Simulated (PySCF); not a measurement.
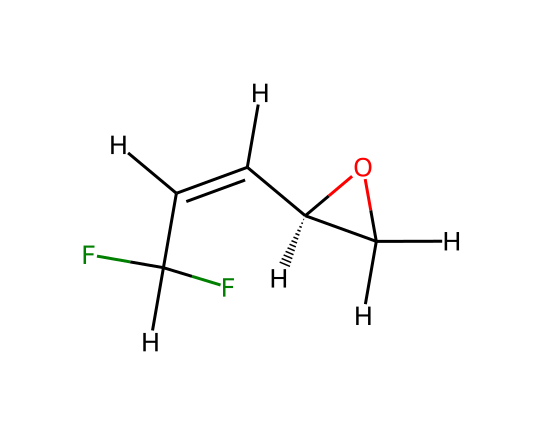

Structural formula above. The geometry was computed by an optimisation with PBE0-D3(BJ)/def2-SVP. No frequency run is at hand to confirm it as a minimum.

Describe the 3D structure.

It has 14 atoms: 5 carbon, 6 hydrogen, 2 fluorine and 1 oxygen (C5H6F2O). SMILES: `FC(F)/C=C\[C@@H]1CO1`. Independent rings (smallest set): 1 of 3 members. Among its groups: ether, alkene, C–F bond. The point group is C1. Coordination, clear cases only: 1 C tetrahedral; 2 C trigonal planar.

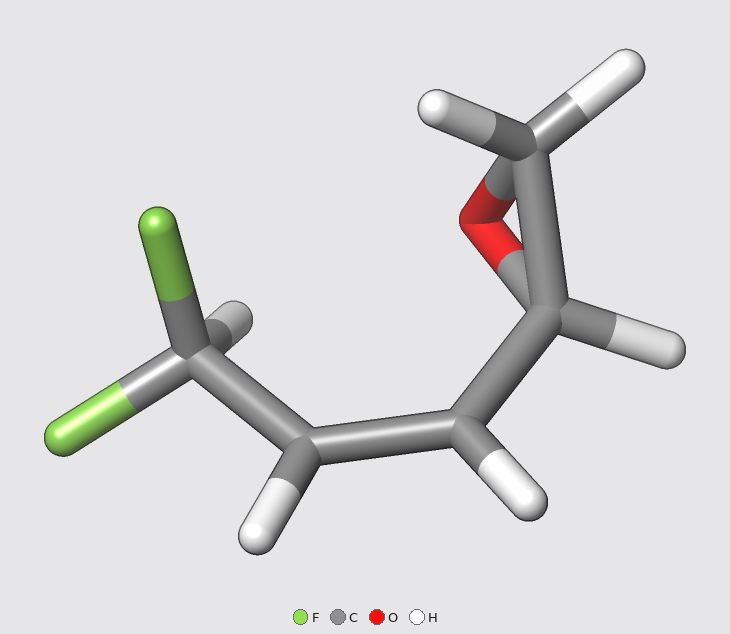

Time and hardware: the PBE0-D3(BJ)/def2-SVP geometry optimisation behind this took 82 s (wall time) on one thread of Intel Xeon Platinum 8488C. Shared host.
